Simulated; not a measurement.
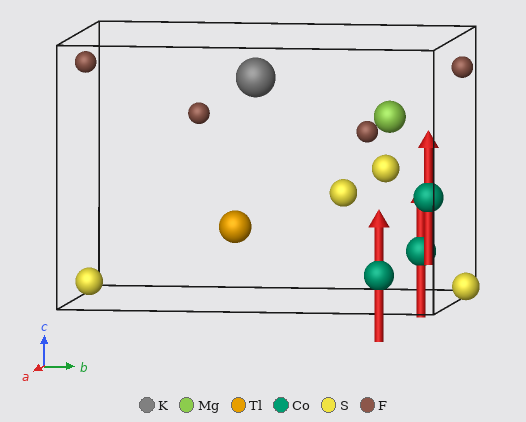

View slightly off an axis, drawn as a spheres-only model. The edges of the simulation cell are marked. Arrows are the site magnetic moments above 0.25 μB (those induced on non-metal atoms are left out); longer means larger, and red and blue are up and down (without spin-orbit coupling the axis itself is arbitrary).

This is the lowest state found for KMgTlCo2S2F3. Method: DFT, PAW plane waves, r2SCAN; E_cut = 500 eV, 5×3×3 k-points, Fermi-Dirac smearing of 0.1 eV, collinear spins.

How are the moments ordered?

Ferromagnetic (within this cell). Site moments: 2 Co +1.4 μB. The net spin moment of the whole cell is 2.9 μB.

About the cell: it is a stack of two materials, with the atoms shaken, and it is unrelaxed. An electronic-structure calculation with the program was run on it.

Time and hardware: the run behind this (10 atoms in its input) took 2.1 min of wall time on 2 threads (processor not recorded). The program was a development build.
